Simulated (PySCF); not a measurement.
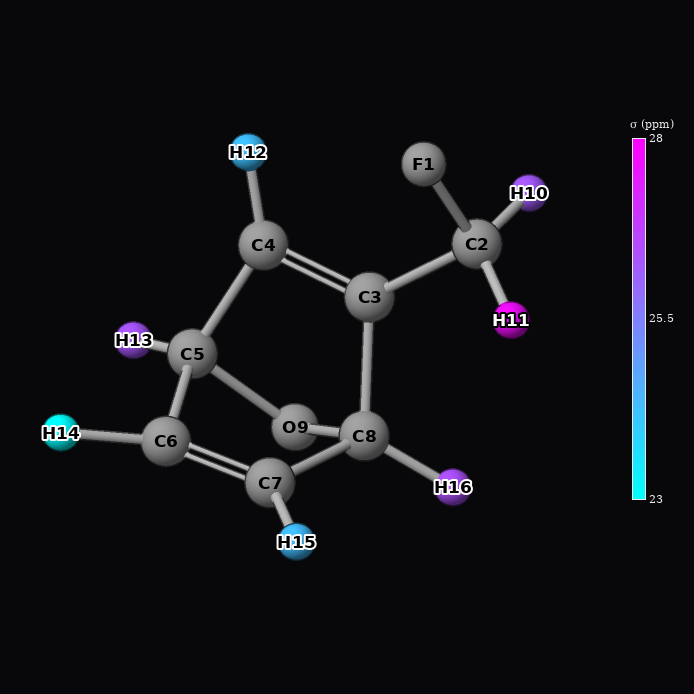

Atoms are coloured by their isotropic NMR shieldings (H only, the others grey). Geometry: a frame of a GFN2-xTB molecular-dynamics simulation, not a minimum. Method: GIAO PBE0/pcSseg-1 NMR shielding, non-relativistic, gas phase (PySCF 2.14.0).

> Which H atom is the most shielded (lowest chemical shift)?

H11 (27.74 ppm).

> Which H atom is the least shielded (highest chemical shift)?

H14 (23.01 ppm).

> How wide is the range of H shifts?

4.73 ppm.

List the isotropic NMR shieldings of the H atoms.

```csv
atom,σ (ppm)
H10,26.24
H11,27.74
H12,24.25
H13,26.31
H14,23.01
H15,24.29
H16,26.40
```

Cost: the PBE0/pcSseg-1 NMR shielding run behind this (16 atoms in its input) needed 67 s of wall time on one thread (processor not recorded).
